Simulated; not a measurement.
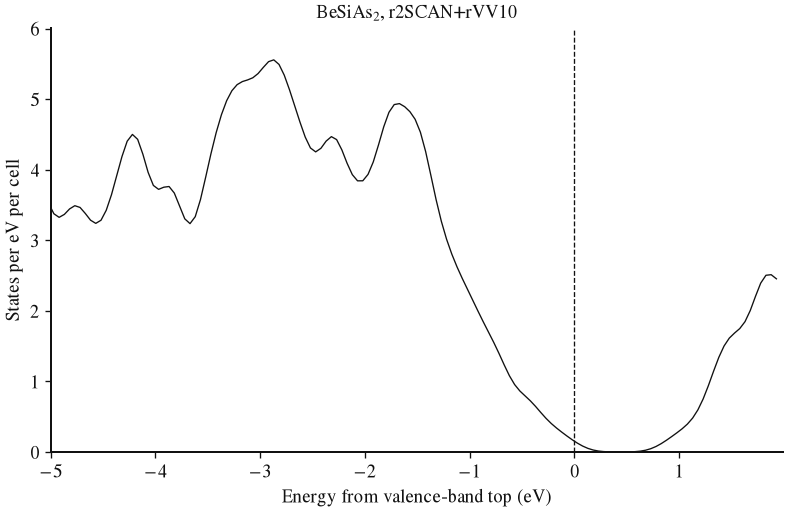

Density of states. Energies are counted from the top of the valence band. The curve is built from the levels of the k mesh with Gaussians 0.3 eV wide, which also blur the band edges.

System: BeSiAs$_{2}$, space group Pmc2_1, 8 atoms in the cell.

Method: DFT, r2SCAN+rVV10, plane waves, PAW, no spin polarisation, 8×4×6 k mesh, 500 eV cutoff, Fermi-Dirac smearing of 0.03 eV.

Question: Metal or insulator, going by the density of states?

Answer: There is a gap; over the k points computed it is 0.85 eV (indirect; the smallest direct gap is 1.16 eV).

The r2SCAN+rVV10 single point behind this (8 atoms in its input) took 28 s on 4 threads of Arm Neoverse V2, with a peak memory of 0.97 GiB. The host was shared, so the time is rough. The program was a development build.
